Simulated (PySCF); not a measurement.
# C$_{2}$H$_{6}$S$_{2}$Si (SMILES C=CS[SiH2]S): what the fields show

```xyz
11

C    -2.1621    0.7410   -0.9385
C    -1.2694    0.3077   -0.0676
S     0.4509    0.6506   -0.2221
Si    1.2351   -0.7613    1.1948
S     3.3521   -0.4805    1.2364
H    -3.2098    0.5316   -0.8102
H    -1.8747    1.3165   -1.8007
H    -1.5347   -0.2686    0.8042
H     0.6765   -0.4710    2.5071
H     0.9418   -2.1128    0.7450
H     3.3997    0.5495    0.4053
```

Geometry: GFN2-xTB.

Method: CAM-B3LYP/def2-SVPD, SCF density, gas phase (PySCF 2.14.0).

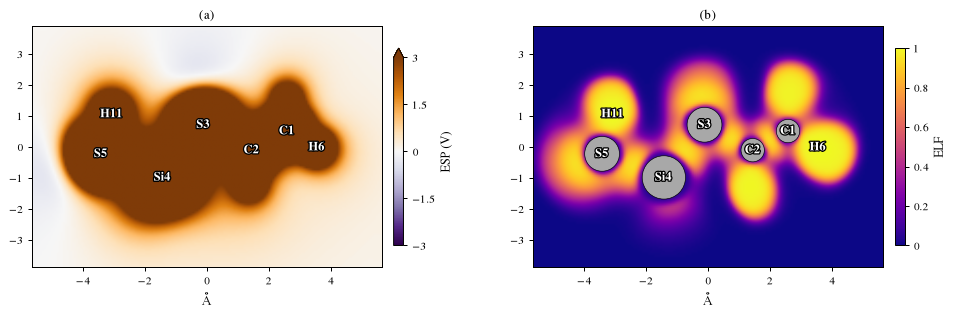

Figure 1. (a) electrostatic potential; (b) ELF on the plane of atoms S3, Si4 and S5. Grey discs cover the atomic cores in the ELF map.

Describe what can be read from this map.

The section cuts through C, S, Si and H sites.
C–C (1.32 Å): the ELF peaks at about 0.90 between the atoms: a multiple bond.
C–S (1.76 Å): the ELF peaks at about 0.95 between the atoms, as expected for a covalent bond.
Si–S (2.14 Å): the ELF peaks at about 0.95 between the atoms (a shared electron pair).
C–H (1.08 Å): the ELF climbs to about 1 towards the hydrogen, as it does in any bond to H: a covalent bond by its length.
S–H (1.32 Å): the ELF climbs to about 1 towards the hydrogen.
The ELF also peaks beside S5 and S3, away from the bonds: lone-pair regions.
In this plane, outside the dense part of the molecule, the potential is most negative (−0.3 V) near S5.

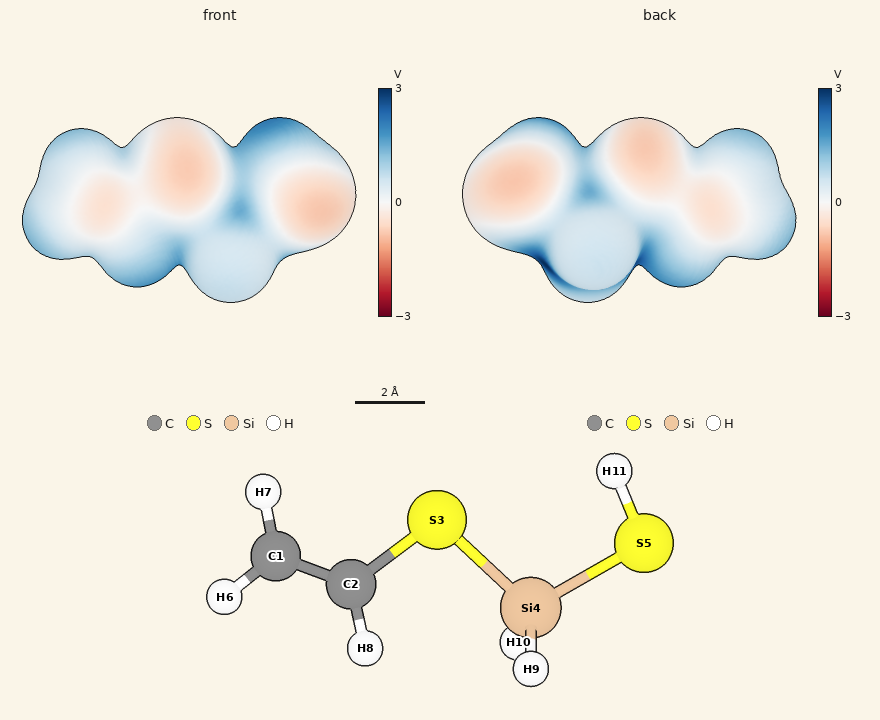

Figure 2. The molecular electrostatic potential painted on the density surface at 0.004 e/bohr³, seen from the front and from behind; red is negative and blue positive. The bare structure is drawn below in the same view.

Where is the surface potential most negative and most positive?

The most negative region (about −0.8 V, or −18 kcal/mol for a unit charge) lies over S3 and S5, the most positive (about +2.6 V, or +60 kcal/mol for a unit charge) over Si4.

Cost: the TDDFT CAM-B3LYP/def2-SVPD run behind this (11 atoms in its input) needed 46 s on one thread of Arm Neoverse N1, with a peak memory of 0.72 GiB. The host was shared with other jobs.
